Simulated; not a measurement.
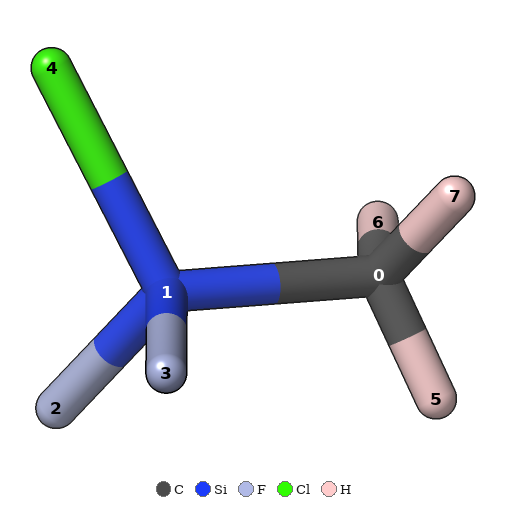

Starting geometry of the run. Atoms are numbered from 0, in the order of the input.

Input file:

```yaml
crystal:
  periodic: [false, false, false]
  atoms:
    - {symbol: C, position_ang: [-0.808527, -0.299042, 0.512232]}
    - {symbol: Si, position_ang: [0.690598, 0.151390, -0.439162]}
    - {symbol: F, position_ang: [1.986962, -0.472288, 0.219057]}
    - {symbol: F, position_ang: [0.616165, -0.415564, -1.914223]}
    - {symbol: Cl, position_ang: [0.963118, 2.158495, -0.560944]}
    - {symbol: H, position_ang: [-0.917118, -1.385377, 0.549758]}
    - {symbol: H, position_ang: [-0.740189, 0.080447, 1.533393]}
    - {symbol: H, position_ang: [-1.698810, 0.124839, 0.044089]}
basis:
  gaussian: {orbitals: def2-SVP}
hamiltonian: {xc: {name: BLYP}}
md: {timestep: 1 fs, n_steps: 30, ensemble: nvt_nose_hoover, temperature: 1500, initial_velocities: maxwell_boltzmann, seed: 206}
```

Command:

```sh
dft run in.yaml --threads 4 --pin off --events-out ev --progress --plain --max-ram 10444MiB
```

Output (its end):

```
mean field -26911.27487196 eV, -988.9711104272 hartree, gradient 2.3e-5 eV, S^2 0.000000; 1 other end points of the search recorded, 0 dependent functions left out
the calculation of the forces begins
reference -26911.27516576 eV, -988.9711212243 hartree; 29, 29 occupied and 64, 64 virtual orbitals, 1019 factors
md step    30: t =    30.00 fs  T =   538.6 K  F+E_penalty+E_count = -26911.27487196 eV  E_kin = 0.417743 eV  conserved = -26910.87108937 eV  (29 SCF iters)
Total energy: -26911.27516576 eV, -988.9711212243 hartree
Atom 0 at    -0.763324    -0.121516     0.740822 Å, force     1.738131     1.535064     2.307878 eV/Å
Atom 1 at     0.736245     0.108172    -0.429111 Å, force    -0.139976     0.946893     0.587623 eV/Å
Atom 2 at     1.903964    -0.874423     0.180007 Å, force     0.084088     0.783085     0.349878 eV/Å
Atom 3 at     0.915854    -0.362736    -1.978559 Å, force    -0.786187     0.048607    -0.121709 eV/Å
Atom 4 at     0.791700     2.296584    -0.621481 Å, force     0.476415    -1.479990     0.262443 eV/Å
Atom 5 at    -1.213979    -1.072122     0.650092 Å, force    -0.795507    -1.755577    -0.100140 eV/Å
Atom 6 at    -0.503278     0.051244     1.935408 Å, force     0.035429    -0.605034    -2.698880 eV/Å
Atom 7 at    -1.504872     0.656796     0.615466 Å, force    -0.612392     0.526952    -0.587092 eV/Å
Dipole moment:    -0.406728    -0.095213     0.308355 e Å
```

The calculation finished and met its thresholds.

The calculation behind this (8 atoms in its input) took 17 s on 4 threads of Intel Xeon Platinum 8488C. The host was shared, so the time is rough. The program was a development build.
